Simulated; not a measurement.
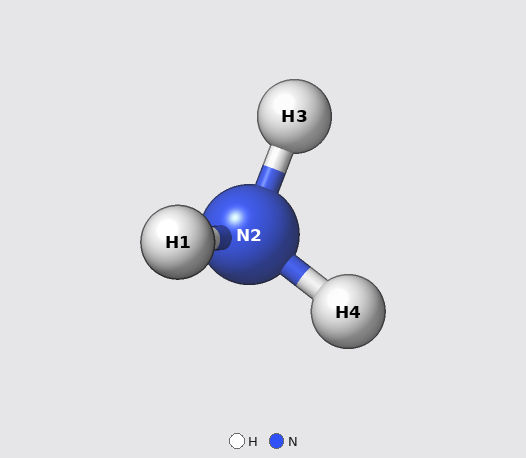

Atoms carry their numbers in the input. The computed structure is the end point of a PBE0-D4/def2-TZVP optimisation.

What are the angles H1–N2–H3?

```json
{"angle": "H1–N2–H3", "degrees": "107.1"}
```

The PBE0-D4/def2-TZVP relaxation behind this (4 atoms in its input) took 0.85 s (wall time) on 4 threads of Arm Neoverse V1. The host was shared, so the time is rough. The program was a development build.
